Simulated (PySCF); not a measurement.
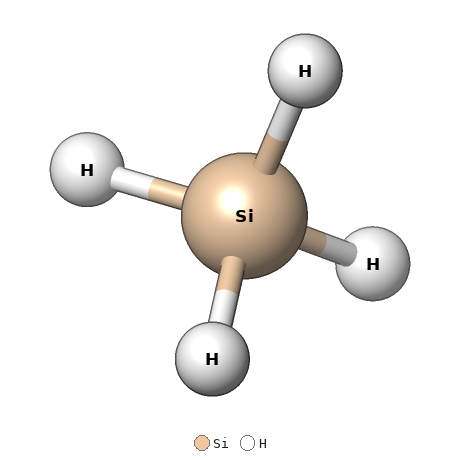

Computed geometry: PBE0-D4/def2-TZVP optimisation. No frequency run is at hand to confirm it as a minimum. Properties computed with RHF-CCSD(T), frozen core/def2-TZVPP, density fitting (PySCF 2.14.0).

What does the calculation give?

The species is SiH4.
- T1 diagnostic: 0.011

Cost: a run of the CCSD(T)/def2-TZVPP calculation behind this (5 atoms in its input) needed 4.6 s of wall time on 4 threads of Intel Xeon 6975P-C. The host was shared with other jobs, which can slow a run.
